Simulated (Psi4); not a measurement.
# CH2BrF (bromofluoromethane): M06-2X/cc-pVDZ

What is the vertical ionisation energy of CH2BrF (bromofluoromethane) at M06-2X/cc-pVDZ? 

The calculation is run with Psi4 1.11.

## Step 1: The system as given

CH2BrF has 5 atoms, charge 0, and is taken as a singlet. As SMILES, `FCBr`. The shape is that of a PBE0-D4/def2-TZVP optimisation.

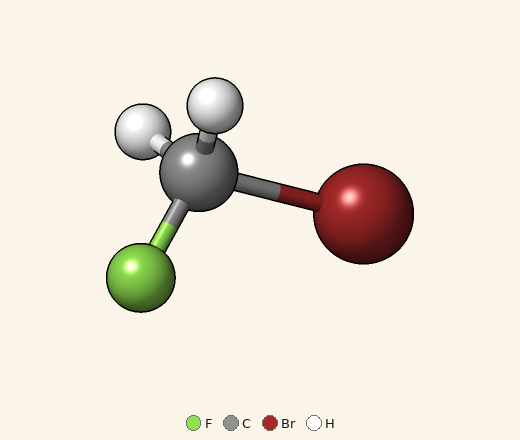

The structure, seen from a chosen angle (fluorine green, carbon grey, bromine red, hydrogen white).

## Step 2: Energy and forces at M06-2X/cc-pVDZ

run.py reads:

```python
import psi4

psi4.set_memory(1600000000)
psi4.set_num_threads(1)
psi4.core.set_output_file('psi4.out', False)

m = psi4.geometry("""
0 1
F      1.29805288     2.21230237     0.30802536
C      0.28345892    -0.12604473     0.14475302
Br    -2.91943789    -0.02362158    -1.61609378
H      1.52633179    -1.34850856    -0.94561895
H     -0.09391939    -0.85321135     2.03069969
units au
symmetry c1
no_reorient
no_com
""")

psi4.set_options({
    'basis': 'cc-pVDZ',
    'puream': True,
    'e_convergence': 1e-09,
    'd_convergence': 1e-08,
    'scf_type': 'pk',
    'dft_radial_points': 99,
    'dft_spherical_points': 590,
})

E = psi4.gradient('m06-2x', molecule=m)
print('gradient / Eh bohr^-1')
print(E.np.round(6))
```

On the command line:

```console
$ python run.py
```

psi4.out:

```text
[...]
  Running in c1 symmetry.
[...]
  Nuclear repulsion =  165.599950205117381
[...]
  Multiplicity = 1
[...]
  Nalpha       = 26
  Nbeta        = 26
[...]
    Number of basis functions: 65
[...]
   @RKS iter   1: -2713.15184691490822   -1.67740e+00   8.59658e-03 ADIIS/DIIS
[...]
   @RKS iter  11: -2713.26367427837158    0.00000e+00   1.80472e-09 DIIS
[...]
    Orbital Energies [Eh]
    ---------------------
    Doubly Occupied:
       1A   -485.403059     2A    -63.395381     3A    -57.216690
       4A    -57.214484     5A    -57.214349     6A    -25.268732
       7A    -10.687221     8A     -9.045264     9A     -6.868790
      10A     -6.858944    11A     -6.858422    12A     -2.896704
      13A     -2.893244    14A     -2.892805    15A     -2.884060
      16A     -2.884052    17A     -1.374559    18A     -0.908239
      19A     -0.771117    20A     -0.613882    21A     -0.607897
      22A     -0.566703    23A     -0.461502    24A     -0.422448
      25A     -0.354796    26A     -0.344241
[...]
  @RKS Final Energy: -2713.26367427837158
   => Energetics <=
    Nuclear Repulsion Energy =            165.5999502051173806
    One-Electron Energy =               -4103.6089268714258651
    Two-Electron Energy =                1275.7229412802282695
    DFT Exchange-Correlation Energy =     -50.9776388922914165
    Empirical Dispersion Energy =           0.0000000000000000
    VV10 Nonlocal Energy =                  0.0000000000000000
    Total Energy =                      -2713.2636742783720365
[...]
 Multipole Moments:
 ------------------------------------------------------------------------------------
     Multipole            Electronic (a.u.)      Nuclear  (a.u.)        Total (a.u.)
 ------------------------------------------------------------------------------------
 L = 1.  Multiply by 2.5417464519 to convert [e a0] to [Debye]
 Dipole X            :         87.7125449          -87.3646843            0.3478606
 Dipole Y            :        -16.7065285           16.1259777           -0.5805508
 Dipole Z            :         52.1234453          -51.8374552            0.2859901
 Magnitude           :                                                    0.7347357
[...]
  -Total Gradient:
     Atom            X                  Y                   Z
    ------   -----------------  -----------------  -----------------
       1        0.000442235411    -0.001366013217     0.000470734036
       2       -0.001841592790    -0.003593231585    -0.000396036186
       3        0.002632205137    -0.000388467128     0.001494252588
       4       -0.002444592512     0.003240711341     0.002634046334
       5        0.001267696608     0.002114481680    -0.004173804114
[...]
```

Standard output:

```text
gradient / Eh bohr^-1
[[ 0.000442 -0.001366  0.000471]
 [-0.001842 -0.003593 -0.000396]
 [ 0.002632 -0.000388  0.001494]
 [-0.002445  0.003241  0.002634]
 [ 0.001268  0.002114 -0.004174]]
```

Run time: 58 s. Hardware: 1 thread of Intel Xeon Platinum 8375C at 2.90GHz (Ice Lake), shared host; peak memory 1.1 GiB.

## Step 3: The doublet cation: a single-point energy at UM06-2X/cc-pVDZ

job.in reads:

```
memory 1.6 GB

molecule geom {
  1 2
  F
  C 1 r2
  Br 2 r3 1 a3
  H 2 r4 1 a4 3 d4
  H 2 r5 4 a5 1 d5

  r2 = 1.351623
  r3 = 1.93491
  a3 = 110.6766
  r4 = 1.088107
  a4 = 109.75951
  d4 = 117.76107
  r5 = 1.088097
  a5 = 112.77145
  d5 = -122.70657
  units angstrom
  symmetry c1
  no_reorient
  no_com
}

set globals {
  basis cc-pVDZ
  reference uks
  puream true
  e_convergence 1e-09
  d_convergence 1e-08
  scf_type pk
  dft_radial_points 99
  dft_spherical_points 590
  maxiter 100
}

result, w = energy("m06-2x", return_wfn=True)
```

On the command line:

```console
$ psi4 -n 1 job.in job.out
```

job.out:

```text
[...]
  Running in c1 symmetry.
[...]
  Nuclear repulsion =  165.599933185765821
[...]
  Multiplicity = 2
[...]
  Nalpha       = 26
  Nbeta        = 25
[...]
    Number of basis functions: 65
[...]
   @UKS iter   1: -2712.79296902608439   -1.31852e+00   7.09714e-03 DIIS/ADIIS
[...]
   @UKS iter  13: -2712.85993737427862   -1.36424e-12   4.31960e-09 DIIS
[...]
   @S^2 Observed:                7.536828768E-01
[...]
    Orbital Energies [Eh]
    ---------------------
    Alpha Occupied:
       1A   -485.768225     2A    -63.758676     3A    -57.583244
       4A    -57.577971     5A    -57.575834     6A    -25.499789
       7A    -10.943000     8A     -9.409708     9A     -7.238865
      10A     -7.225399    11A     -7.216042    12A     -3.264263
      13A     -3.262630    14A     -3.254309    15A     -3.245470
      16A     -3.244552    17A     -1.602673    18A     -1.240500
      19A     -1.039338    20A     -0.857698    21A     -0.839841
      22A     -0.822314    23A     -0.728097    24A     -0.692077
      25A     -0.671996    26A     -0.671889
    Alpha Virtual:
[...]
  @UKS Final Energy: -2712.85993737427862
   => Energetics <=
    Nuclear Repulsion Energy =            165.5999331857658206
    One-Electron Energy =               -4087.1743850498446591
    Two-Electron Energy =                1259.5165895629859278
    DFT Exchange-Correlation Energy =     -50.8020750731854847
    Empirical Dispersion Energy =           0.0000000000000000
    VV10 Nonlocal Energy =                  0.0000000000000000
    Total Energy =                      -2712.8599373742786156
  UHF NO Occupations:
  HONO-2 :   24  A 1.9996636
  HONO-1 :   25  A 1.9988650
[...]
 Multipole Moments:
 ------------------------------------------------------------------------------------
     Multipole            Electronic (a.u.)      Nuclear  (a.u.)        Total (a.u.)
 ------------------------------------------------------------------------------------
 L = 1.  Multiply by 2.5417464519 to convert [e a0] to [Debye]
 Dipole X            :         -0.0000275            0.0000335            0.0000059
 Dipole Y            :         -6.0911076            6.6470540            0.5559464
 Dipole Z            :          2.6408529           -1.8518457            0.7890072
 Magnitude           :                                                    0.9651988
[...]
```

Wall time 53 s (1 thread of Intel Xeon Platinum 8375C at 2.90GHz (Ice Lake), shared host); peak memory 1.1 GiB.

## Step 4: Outcome

Level: M06-2X/cc-pVDZ.

| quantity | value |
| --- | --- |
| singlet CH2BrF: total energy | -2713.26367 Eh |
| singlet CH2BrF: dipole moment | 1.87 D |
| singlet CH2BrF: HOMO energy | -9.37 eV |
| singlet CH2BrF: LUMO energy | 1.04 eV |
| singlet CH2BrF: HOMO–LUMO gap | 10.40 eV |
| singlet CH2BrF: largest force on an atom | 0.249 eV/Å |
| doublet cation: total energy | -2712.85994 Eh |
| doublet cation: HOMO energy (highest over α and β) | -17.85 eV |
| doublet cation: LUMO energy (lowest over α and β) | -12.19 eV |
| doublet cation: ⟨S²⟩ | 0.754 |
| vertical ionisation energy (to the doublet cation) | 10.986 eV |

What this shows: The vertical ionisation energy comes to 10.99 eV (253 kcal/mol). The negative HOMO energy of the first species, 9.37 eV, lies 1.62 eV below that difference.
